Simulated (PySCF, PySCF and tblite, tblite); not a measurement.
# C3H8S: conformers and averaged spectra

Aim: find the conformers of C3H8S (`CCSC`), weigh them, and average their properties.

Computed with tblite 0.8.0 (tight binding) and PySCF 2.14.0 (DFT, with response routines of our own); each step states its level. Atoms count from 0 throughout.

### Step 1. The molecule as given

12 atoms, charge 0, multiplicity 1; geometry from: MMFF94s geometry.

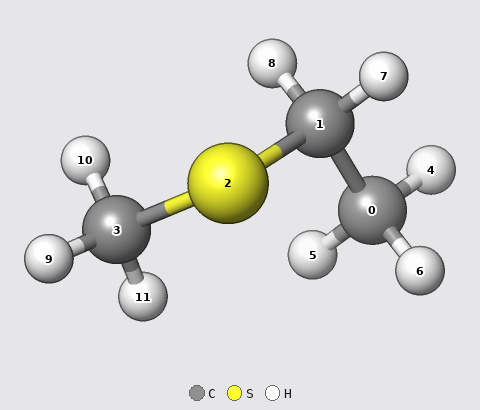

The starting geometry (carbon grey, sulfur yellow, hydrogen white), atoms numbered.

### Step 2. GFN2-xTB relaxation, conformer 1

What the job is given:

```
{"job": {"xc": "GFN2-xTB", "basis": "xTB", "kind": "relax"}, "charge": 0, "multiplicity": 1}
C     -1.393500    -0.401400    -0.446300
C     -0.768800     0.503300     0.589700
S      0.695100     1.388100    -0.043500
C      1.853600     0.024000    -0.193300
H     -2.308500    -0.860100    -0.027500
H     -0.740100    -1.211200    -0.752600
H     -1.693100     0.170200    -1.340400
H     -1.486800     1.252700     0.929000
H     -0.469300    -0.081500     1.484400
H      2.833800     0.410300    -0.449000
H      1.939900    -0.511200     0.767600
H      1.538900    -0.683900    -0.964100
```

Started as:

```sh
$ OMP_NUM_THREADS=1 python ens_run.py task.json out
```

This one command runs the whole study; its stages follow in the order run.

Log:

```text
step      E/eV     max force
  0    -373.76164    0.946
  1    -373.79022    0.264
  2    -373.79449    0.180
  3    -373.79791    0.141
  4    -373.80001    0.131
  5    -373.80127    0.084
  6    -373.80183    0.052
  7    -373.80213    0.050
  8    -373.80232    0.033
  9    -373.80232    0.033
 10    -373.80239    0.022
 11    -373.80247    0.015
 12    -373.80250    0.018
 13    -373.80255    0.018
 14    -373.80257    0.016
 15    -373.80259    0.014
 16    -373.80262    0.016
 17    -373.80265    0.018
 18    -373.80269    0.016
 19    -373.80272    0.015
 20    -373.80275    0.014
 21    -373.80279    0.015
 22    -373.80283    0.018
 23    -373.80287    0.020
 24    -373.80290    0.014
 25    -373.80292    0.009
 26    -373.80293    0.009
 27    -373.80294    0.009
 28    -373.80296    0.011
 29    -373.80297    0.010
 30    -373.80298    0.011
 31    -373.80299    0.012
 32    -373.80300    0.014
 33    -373.80302    0.010
 34    -373.80302    0.005
 35    -373.80303    0.004
 36    -373.80303    0.004
 37    -373.80303    0.004
 38    -373.80303    0.004
 39    -373.80303    0.004
 40    -373.80304    0.006
 41    -373.80304    0.007
 42    -373.80304    0.007
 43    -373.80304    0.007
 44    -373.80305    0.006
 45    -373.80305    0.005
 46    -373.80305    0.005
 47    -373.80305    0.003
```

The energy fell by 0.041 eV, and the atoms moved 0.03 Å (root mean square).

**GFN2-xTB relaxation, conformer 2**

What the job is given:

```
{"job": {"xc": "GFN2-xTB", "basis": "xTB", "kind": "relax"}, "charge": 0, "multiplicity": 1}
C     -1.960800     0.097000    -0.087600
C     -0.513600    -0.308500    -0.123000
S      0.533700     0.997000     0.606900
C      2.137300     0.212800     0.410300
H     -2.142400     1.007600    -0.665100
H     -2.325400     0.271700     0.933800
H     -2.587500    -0.690400    -0.522800
H     -0.367700    -1.228700     0.467500
H     -0.189800    -0.499700    -1.144400
H      2.163200    -0.732800     0.985500
H      2.344400     0.007300    -0.637600
H      2.910000     0.866100     0.811100
```

Log:

```text
step      E/eV     max force
  0    -373.73383    0.936
  1    -373.75667    0.262
  2    -373.75979    0.133
  3    -373.76187    0.105
  4    -373.76302    0.099
  5    -373.76359    0.066
  6    -373.76389    0.054
  7    -373.76415    0.051
  8    -373.76437    0.039
  9    -373.76437    0.039
 10    -373.76445    0.023
 11    -373.76451    0.021
 12    -373.76454    0.022
 13    -373.76459    0.021
 14    -373.76462    0.015
 15    -373.76465    0.017
 16    -373.76468    0.017
 17    -373.76471    0.020
 18    -373.76473    0.014
 19    -373.76474    0.009
 20    -373.76475    0.007
 21    -373.76475    0.008
 22    -373.76476    0.008
 23    -373.76476    0.004
 24    -373.76476    0.003
```

Gain 0.031 eV; displacement 0.02 Å root mean square.

### Step 3. DFT optimisation, start 1: PBE0-D3(BJ)/def2-SVP

What the job is given:

```
{"job": {"kind": "geom", "xc": "PBE0", "basis": "def2-SVP", "d3": "d3bj", "grid": 1, "maxiter": 40}, "charge": 0, "multiplicity": 1}
C     -1.428095    -0.409198    -0.445629
C     -0.770453     0.480336     0.592193
S      0.684844     1.374434    -0.051708
C      1.870555     0.006111    -0.182897
H     -2.334611    -0.849173    -0.034247
H     -0.763496    -1.215963    -0.746812
H     -1.690590     0.172054    -1.326501
H     -1.452225     1.266178     0.915477
H     -0.445828    -0.089416     1.463745
H      2.827547     0.449301    -0.436857
H      1.939260    -0.504586     0.773723
H      1.564289    -0.680763    -0.966439
```

Log:

```text
step      E/eV     max force
  0    -14063.67659   0.8961
  1    -14063.71631   0.2299
  2    -14063.71711   0.0341
  3    -14063.71761   0.0359
  4    -14063.71769   0.0105
```

Run time: 14 s. Hardware: 1 thread of Arm Neoverse V1, shared host; peak memory 0.39 GiB.

The energy fell by 0.041 eV, and the atoms moved 0.04 Å (root mean square).

### Step 4. DFT optimisation, start 2: PBE0-D3(BJ)/def2-SVP

What the job is given:

```
{"job": {"kind": "geom", "xc": "PBE0", "basis": "def2-SVP", "d3": "d3bj", "grid": 1, "maxiter": 40}, "charge": 0, "multiplicity": 1}
C     -1.976700     0.093777    -0.090988
C     -0.518322    -0.318694    -0.117350
S      0.527903     1.000505     0.602161
C      2.055611     0.659002    -0.314343
H     -2.121020     1.007931    -0.661738
H     -2.300278     0.273313     0.931444
H     -2.593764    -0.691577    -0.522792
H     -0.354572    -1.222272     0.472257
H     -0.175174    -0.484809    -1.139876
H      2.398583    -0.347560    -0.089769
H      1.874856     0.772593    -1.380001
H      2.790684     1.384508     0.016999
```

Log:

```text
step      E/eV     max force
  0    -14063.62851   0.8413
  1    -14063.67875   0.2856
  2    -14063.68001   0.5014
  3    -14063.68448   0.3807
  4    -14063.68908   0.3132
  5    -14063.69543   0.1630
  6    -14063.69704   0.2017
  7    -14063.69923   0.1165
  8    -14063.70047   0.0482
  9    -14063.70092   0.0752
 10    -14063.70096   0.0557
 11    -14063.70115   0.0107
```

Wall time 33 s (1 thread of Arm Neoverse V1, shared host); peak memory 0.39 GiB.

The energy fell by 0.073 eV, and the atoms moved 0.28 Å (root mean square).

### Step 5. Shieldings, conformer 1: PBE0/pcSseg-1

What the job is given:

```
{"job": {"xc": "PBE0", "basis": "pcSseg-1", "kind": "nmr", "pop": true}, "charge": 0, "multiplicity": 1}
C     -1.430742    -0.405216    -0.448346
C     -0.768571     0.487601     0.584553
S      0.699778     1.377277    -0.002871
C      1.867887     0.013444    -0.177340
H     -2.339571    -0.871590    -0.034825
H     -0.762405    -1.218276    -0.770686
H     -1.712519     0.172210    -1.341279
H     -1.455894     1.285862     0.906585
H     -0.498136    -0.078833     1.491867
H      2.827903     0.456199    -0.478816
H      2.012365    -0.515144     0.778158
H      1.561101    -0.704219    -0.952953
```

Log:

```text
coarse grid: 9848 points
cycle   1  E = -516.9515181363  dE =  1.065e-01  |g| = 2.790e-01  |ddm| = 2.879e+00
cycle   2  E = -516.9542093199  dE = -2.691e-03  |g| = 2.780e-01  |ddm| = 5.611e-01
cycle   3  E = -516.9741456249  dE = -1.994e-02  |g| = 3.197e-02  |ddm| = 2.430e-01
cycle   4  E = -516.9743735126  dE = -2.279e-04  |g| = 1.478e-02  |ddm| = 5.781e-02
cycle   5  E = -516.9744270610  dE = -5.355e-05  |g| = 3.134e-03  |ddm| = 1.990e-02
cycle   6  E = -516.9744290183  dE = -1.957e-06  |g| = 9.753e-04  |ddm| = 3.365e-03
final grid: 88352 points
cycle   7  E = -517.0012142285  dE = -1.511e-05  |g| = 8.111e-03  |ddm| = 1.940e-02
cycle   8  E = -517.0012041413  dE =  1.009e-05  |g| = 1.028e-02  |ddm| = 1.433e-02
cycle   9  E = -517.0012304778  dE = -2.634e-05  |g| = 3.890e-04  |ddm| = 8.562e-03
cycle  10  E = -517.0012305165  dE = -3.867e-08  |g| = 1.149e-04  |ddm| = 5.199e-04
cycle  11  E = -517.0012305193  dE = -2.794e-09  |g| = 3.782e-05  |ddm| = 1.066e-04
cycle  12  E = -517.0012305196  dE = -3.492e-10  |g| = 9.334e-06  |ddm| = 4.667e-05
converged SCF energy = -517.0012305196

GIAO shielding tensors (ppm)
atom      isotropic    diamagn.    paramagn.     s11        s22        s33       span
  0 C      169.073     247.745     -78.673    146.801    174.587    185.829     39.028
  1 C      151.763     248.815     -97.052    139.147    146.393    169.749     30.602
  2 S      540.566    1056.043    -515.476    443.046    456.779    721.875    278.829
  3 C      166.611     249.891     -83.280    148.385    164.546    186.903     38.518
  4 H       30.044      28.650       1.394     25.239     27.195     37.697     12.459
  5 H       29.911      30.631      -0.720     25.035     29.982     34.716      9.680
  6 H       30.351      29.291       1.060     26.397     28.241     36.414     10.016
  7 H       29.052      29.835      -0.783     23.072     27.839     36.246     13.174
  8 H       29.039      30.839      -1.800     23.298     28.612     35.208     11.911
  9 H       29.461      28.439       1.022     24.627     26.382     37.374     12.747
 10 H       29.608      29.805      -0.197     24.821     26.950     37.054     12.233
 11 H       28.990      30.368      -1.378     23.489     27.850     35.630     12.140
```

Run time: 7.2 s. Hardware: 1 thread of Arm Neoverse V1, shared host; peak memory 0.56 GiB.

In short: HOMO -6.29 eV, LUMO 1.22 eV; dipole 1.70 D.

### Step 6. Single-point energy, conformer 1: PBE0/def2-TZVP

Changed since step 5:

```diff
@@ -1,2 +1,2 @@
-{"job": {"xc": "PBE0", "basis": "pcSseg-1", "kind": "nmr", "pop": true}, "charge": 0, "multiplicity": 1}
+{"job": {"xc": "PBE0", "basis": "def2-TZVP", "kind": "sp"}, "charge": 0, "multiplicity": 1}
 C     -1.430742    -0.405216    -0.448346
```

Log:

```text
coarse grid: 9848 points
cycle   1  E = -517.0723963084  dE =  9.332e-02  |g| = 3.042e-01  |ddm| = 2.316e+00
cycle   2  E = -517.0732628775  dE = -8.666e-04  |g| = 3.113e-01  |ddm| = 5.937e-01
cycle   3  E = -517.0981005496  dE = -2.484e-02  |g| = 3.750e-02  |ddm| = 2.743e-01
cycle   4  E = -517.0983822602  dE = -2.817e-04  |g| = 1.940e-02  |ddm| = 4.818e-02
cycle   5  E = -517.0984774510  dE = -9.519e-05  |g| = 3.650e-03  |ddm| = 1.785e-02
cycle   6  E = -517.0984799089  dE = -2.458e-06  |g| = 1.239e-03  |ddm| = 3.563e-03
final grid: 88352 points
cycle   7  E = -517.0921986702  dE = -3.647e-05  |g| = 9.097e-03  |ddm| = 3.911e-02
cycle   8  E = -517.0921865979  dE =  1.207e-05  |g| = 1.120e-02  |ddm| = 1.217e-02
cycle   9  E = -517.0922165793  dE = -2.998e-05  |g| = 6.861e-04  |ddm| = 7.378e-03
cycle  10  E = -517.0922166993  dE = -1.199e-07  |g| = 1.734e-04  |ddm| = 6.410e-04
cycle  11  E = -517.0922167061  dE = -6.835e-09  |g| = 5.345e-05  |ddm| = 1.461e-04
cycle  12  E = -517.0922167068  dE = -6.519e-10  |g| = 1.537e-05  |ddm| = 5.073e-05
converged SCF energy = -517.0922167068
```

Run time: 5 s. Hardware: 1 thread of Arm Neoverse V1, shared host; peak memory 0.77 GiB.

Key values: HOMO -6.24 eV, LUMO 1.03 eV; dipole 1.61 D.

### Step 7. Shieldings, conformer 2: PBE0/pcSseg-1

What the job is given:

```
{"job": {"xc": "PBE0", "basis": "pcSseg-1", "kind": "nmr", "pop": false}, "charge": 0, "multiplicity": 1}
C     -2.007393     0.056928    -0.012945
C     -0.542977    -0.198506    -0.315481
S      0.464716     1.191162     0.273653
C      2.096159     0.615785    -0.230014
H     -2.362298     0.970036    -0.514123
H     -2.173377     0.178788     1.068466
H     -2.626469    -0.784162    -0.359440
H     -0.198434    -1.123555     0.176854
H     -0.384527    -0.321056    -1.400294
H      2.360152    -0.334270     0.260590
H      2.162266     0.493752    -1.322231
H      2.819990     1.381816     0.080969
```

Log:

```text
coarse grid: 9848 points
cycle   1  E = -516.9518170399  dE =  1.094e-01  |g| = 2.748e-01  |ddm| = 2.891e+00
cycle   2  E = -516.9547849200  dE = -2.968e-03  |g| = 2.714e-01  |ddm| = 5.675e-01
cycle   3  E = -516.9740493735  dE = -1.926e-02  |g| = 2.538e-02  |ddm| = 2.424e-01
cycle   4  E = -516.9741691620  dE = -1.198e-04  |g| = 1.424e-02  |ddm| = 4.469e-02
cycle   5  E = -516.9742200613  dE = -5.090e-05  |g| = 3.139e-03  |ddm| = 1.862e-02
cycle   6  E = -516.9742221776  dE = -2.116e-06  |g| = 1.071e-03  |ddm| = 3.061e-03
final grid: 88352 points
cycle   7  E = -517.0008343946  dE = -1.513e-05  |g| = 8.176e-03  |ddm| = 1.957e-02
cycle   8  E = -517.0008262517  dE =  8.143e-06  |g| = 9.960e-03  |ddm| = 1.404e-02
cycle   9  E = -517.0008507955  dE = -2.454e-05  |g| = 4.165e-04  |ddm| = 8.160e-03
cycle  10  E = -517.0008508392  dE = -4.369e-08  |g| = 1.211e-04  |ddm| = 5.210e-04
cycle  11  E = -517.0008508425  dE = -3.274e-09  |g| = 2.788e-05  |ddm| = 9.958e-05
cycle  12  E = -517.0008508426  dE = -1.880e-10  |g| = 9.044e-06  |ddm| = 3.514e-05
converged SCF energy = -517.0008508426

GIAO shielding tensors (ppm)
atom      isotropic    diamagn.    paramagn.     s11        s22        s33       span
  0 C      169.993     245.684     -75.691    159.023    163.941    187.016     27.993
  1 C      149.301     250.942    -101.641    126.960    150.857    170.086     43.126
  2 S      558.209    1057.011    -498.803    421.922    464.293    788.411    366.489
  3 C      163.365     249.772     -86.406    149.134    155.888    185.074     35.940
  4 H       30.101      28.586       1.515     25.699     28.419     36.187     10.488
  5 H       30.103      28.867       1.236     25.687     28.443     36.180     10.492
  6 H       29.954      28.005       1.949     25.304     27.069     37.488     12.184
  7 H       29.002      32.029      -3.027     24.069     28.209     34.729     10.661
  8 H       29.027      31.660      -2.633     24.108     28.250     34.722     10.614
  9 H       29.285      30.018      -0.733     24.280     27.090     36.485     12.205
 10 H       29.280      29.644      -0.364     24.245     27.102     36.494     12.249
 11 H       29.431      28.399       1.032     24.554     26.233     37.505     12.951
```

Wall time 5.8 s (1 thread of Arm Neoverse V1, shared host); peak memory 0.55 GiB.

Key values: HOMO -6.25 eV, LUMO 0.99 eV; dipole 1.66 D.

### Step 8. Single-point energy, conformer 2: PBE0/def2-TZVP

Changed since step 7:

```diff
@@ -1,2 +1,2 @@
-{"job": {"xc": "PBE0", "basis": "pcSseg-1", "kind": "nmr", "pop": false}, "charge": 0, "multiplicity": 1}
+{"job": {"xc": "PBE0", "basis": "def2-TZVP", "kind": "sp"}, "charge": 0, "multiplicity": 1}
 C     -2.007393     0.056928    -0.012945
```

Log:

```text
coarse grid: 9848 points
cycle   1  E = -517.0737066075  dE =  9.565e-02  |g| = 2.992e-01  |ddm| = 2.322e+00
cycle   2  E = -517.0753396476  dE = -1.633e-03  |g| = 3.009e-01  |ddm| = 5.829e-01
cycle   3  E = -517.0989014318  dE = -2.356e-02  |g| = 2.938e-02  |ddm| = 2.548e-01
cycle   4  E = -517.0990304763  dE = -1.290e-04  |g| = 1.861e-02  |ddm| = 4.180e-02
cycle   5  E = -517.0991193604  dE = -8.888e-05  |g| = 3.508e-03  |ddm| = 1.766e-02
cycle   6  E = -517.0991219309  dE = -2.570e-06  |g| = 1.219e-03  |ddm| = 2.952e-03
final grid: 88352 points
cycle   7  E = -517.0923645571  dE = -3.547e-05  |g| = 9.547e-03  |ddm| = 3.576e-02
cycle   8  E = -517.0923536377  dE =  1.092e-05  |g| = 1.137e-02  |ddm| = 1.325e-02
cycle   9  E = -517.0923841397  dE = -3.050e-05  |g| = 6.723e-04  |ddm| = 7.942e-03
cycle  10  E = -517.0923842505  dE = -1.108e-07  |g| = 2.192e-04  |ddm| = 6.754e-04
cycle  11  E = -517.0923842618  dE = -1.130e-08  |g| = 4.369e-05  |ddm| = 1.509e-04
cycle  12  E = -517.0923842622  dE = -4.104e-10  |g| = 1.424e-05  |ddm| = 4.148e-05
converged SCF energy = -517.0923842622
```

Run time: 4.8 s. Hardware: 1 thread of Arm Neoverse V1, shared host; peak memory 0.75 GiB.

Key values: HOMO -6.20 eV, LUMO 0.81 eV; dipole 1.59 D.

### Step 9. Boltzmann average: properties at PBE0/pcSseg-1

What the job is given:

```
{"job": {"study": "conf", "smiles": "CCSC", "search": {"seed": 3863, "n_embed": 90, "ff_keep": 14, "window": 4.0, "nmax": 5, "temps": [150, 200, 250, 298.15, 400], "t_ref": 298.15, "order": 0.0005, "geom": true}, "level": {"nmr": {"xc": "PBE0", "basis": "pcSseg-1"}, "sp": {"xc": "PBE0", "basis": "def2-TZVP"}}, "kind": "conf"}, "charge": 0, "multiplicity": 1}
C     -1.430742    -0.405216    -0.448346
C     -0.768571     0.487601     0.584553
S      0.699778     1.377277    -0.002871
C      1.867887     0.013444    -0.177340
H     -2.339571    -0.871590    -0.034825
H     -0.762405    -1.218276    -0.770686
H     -1.712519     0.172210    -1.341279
H     -1.455894     1.285862     0.906585
H     -0.498136    -0.078833     1.491867
H      2.827903     0.456199    -0.478816
H      2.012365    -0.515144     0.778158
H      1.561101    -0.704219    -0.952953
```

Log:

```text
conformer  sym    E(xTB)   E(DFT)   G(298.15 K)  weight  dipole/D
    1     C1      0.000    0.000    0.000   0.6511    1.613
    2     Cs      0.805    0.091    0.370   0.3489    1.588

mean shielding (ppm) by class
class atoms           150 K      200 K      250 K   298.15 K      400 K
  0 C  0            169.383    169.388    169.392    169.394    169.396
  1 C  1            150.933    150.919    150.909    150.904    150.898
  2 S  2             546.51    546.616    546.683    546.723    546.762
  3 C  3            165.518    165.498    165.486    165.479    165.471
  4 H  4,5,6         30.085     30.085     30.085     30.085     30.085
  5 H  7,8           29.035     29.035     29.035     29.035     29.035
  6 H  9,10,11       29.346     29.346     29.346     29.346     29.346
```

It took 24 s on 1 thread of Arm Neoverse V1, shared host. This counts the runs that the step sums up.

The search (ETKDG and KDG, MMFF94s, GFN2-xTB) embedded 90 structures, kept 2 distinct ones after the force field and 2 after xTB; 2 were carried on (window 4.0 kcal/mol at the search's own energies). Energies: PBE0/def2-TZVP with D3(BJ).

Conformer by conformer (298 K):

```csv
no.,group,mirror pair,ΔE xTB,ΔE DFT,ΔG,weight (%),μ (D),C0–C1–S2–C3 (°),"A, B, C (GHz)"
1,C1,yes,0.00,0.00,0.00,65.1,1.61,-70,"9.71, 3.89, 3.18"
2,Cs,no,0.81,0.09,0.37,34.9,1.59,-180,"16.08, 3.17, 2.79"
```

Energies in kcal/mol. ΔG holds xTB vibrations and rotation, symmetry numbers and mirror pairs.

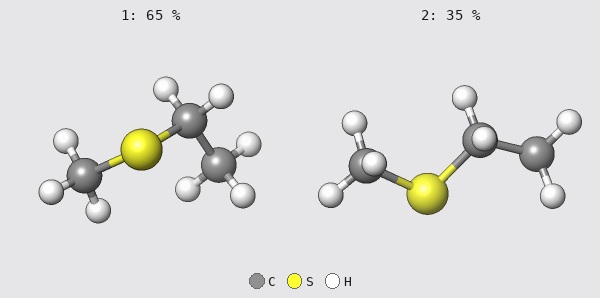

The conformers with their weights.

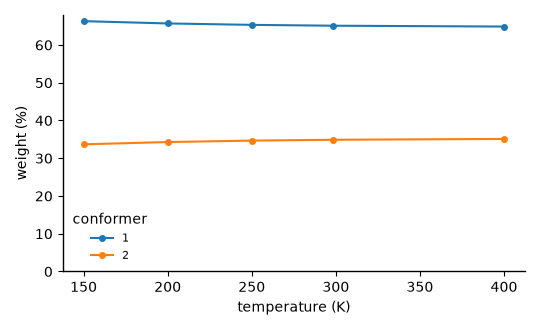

Weights against temperature.

How the weights hang on the way they are made:

```csv
scheme,1,2,mean μ (D)
DFT free energy,65,35,1.60
"DFT energy, symmetry counted",70,30,1.60
DFT energy alone,54,46,1.60
"xTB energy, symmetry counted",89,11,1.61
xTB free energy,86,14,1.61
lowest conformer only,100,0,1.61
equal weights,50,50,1.60
```

Shifts against references run at the same level (³³S CS2 496, ¹³C TMS 184.4, ¹H TMS 31.27 ppm of shielding), by class of atoms, at 298 K:

```csv
atoms,environment,no. 1,no. 2,average
C1,sp3 CH2 bonded to S,32.6,35.1,33.5
C3,methyl carbon bonded to S,17.8,21.0,18.9
C0,methyl carbon,15.3,14.4,15.0
"H7, H8",hydrogen on an sp3 CH2 bonded to S,2.22,2.25,2.23
"H9, H10, H11",hydrogen on a methyl carbon bonded to S,1.91,1.93,1.92
"H4, H5, H6",hydrogen on a methyl carbon,1.16,1.21,1.18
S2,sulfide sulfur,-45,-63,-51
```

Effective distances for nuclear Overhauser effects, ⟨r⁻⁶⟩^(−1/6) over all pairs of two classes (Å): H4···H7 2.64; H7···H9 3.19; H4···H9 3.46.

### Step 10. Shieldings, conformer 1: PBE0/pcSseg-1

What the job is given:

```
{"job": {"xc": "PBE0", "basis": "pcSseg-1", "kind": "nmr", "pop": false}, "charge": 0, "multiplicity": 1}
C     -1.430742    -0.405216    -0.448346
C     -0.768571     0.487601     0.584553
S      0.699778     1.377277    -0.002871
C      1.867887     0.013444    -0.177340
H     -2.339571    -0.871590    -0.034825
H     -0.762405    -1.218276    -0.770686
H     -1.712519     0.172210    -1.341279
H     -1.455894     1.285862     0.906585
H     -0.498136    -0.078833     1.491867
H      2.827903     0.456199    -0.478816
H      2.012365    -0.515144     0.778158
H      1.561101    -0.704219    -0.952953
```

Log:

```text
coarse grid: 9848 points
cycle   1  E = -516.9515181363  dE =  1.065e-01  |g| = 2.790e-01  |ddm| = 2.879e+00
cycle   2  E = -516.9542093199  dE = -2.691e-03  |g| = 2.780e-01  |ddm| = 5.611e-01
cycle   3  E = -516.9741456249  dE = -1.994e-02  |g| = 3.197e-02  |ddm| = 2.430e-01
cycle   4  E = -516.9743735126  dE = -2.279e-04  |g| = 1.478e-02  |ddm| = 5.781e-02
cycle   5  E = -516.9744270610  dE = -5.355e-05  |g| = 3.134e-03  |ddm| = 1.990e-02
cycle   6  E = -516.9744290183  dE = -1.957e-06  |g| = 9.753e-04  |ddm| = 3.365e-03
final grid: 88352 points
cycle   7  E = -517.0012142285  dE = -1.511e-05  |g| = 8.111e-03  |ddm| = 1.940e-02
cycle   8  E = -517.0012041413  dE =  1.009e-05  |g| = 1.028e-02  |ddm| = 1.433e-02
cycle   9  E = -517.0012304778  dE = -2.634e-05  |g| = 3.890e-04  |ddm| = 8.562e-03
cycle  10  E = -517.0012305165  dE = -3.867e-08  |g| = 1.149e-04  |ddm| = 5.199e-04
cycle  11  E = -517.0012305193  dE = -2.794e-09  |g| = 3.782e-05  |ddm| = 1.066e-04
cycle  12  E = -517.0012305196  dE = -3.492e-10  |g| = 9.334e-06  |ddm| = 4.667e-05
converged SCF energy = -517.0012305196

GIAO shielding tensors (ppm)
atom      isotropic    diamagn.    paramagn.     s11        s22        s33       span
  0 C      169.073     247.745     -78.673    146.801    174.587    185.829     39.028
  1 C      151.763     248.815     -97.052    139.147    146.393    169.749     30.602
  2 S      540.566    1056.043    -515.476    443.046    456.779    721.875    278.829
  3 C      166.611     249.891     -83.280    148.385    164.546    186.903     38.518
  4 H       30.044      28.650       1.394     25.239     27.195     37.697     12.459
  5 H       29.911      30.631      -0.720     25.035     29.982     34.716      9.680
  6 H       30.351      29.291       1.060     26.397     28.241     36.414     10.016
  7 H       29.052      29.835      -0.783     23.072     27.839     36.246     13.174
  8 H       29.039      30.839      -1.800     23.298     28.612     35.208     11.911
  9 H       29.461      28.439       1.022     24.627     26.382     37.374     12.747
 10 H       29.608      29.805      -0.197     24.821     26.950     37.054     12.233
 11 H       28.990      30.368      -1.378     23.489     27.850     35.630     12.140
```

Wall time 6 s (1 thread of Arm Neoverse V1, shared host); peak memory 0.57 GiB.

Key values: HOMO -6.29 eV, LUMO 1.22 eV; dipole 1.70 D.

(Part 1 of 3 ends here.)
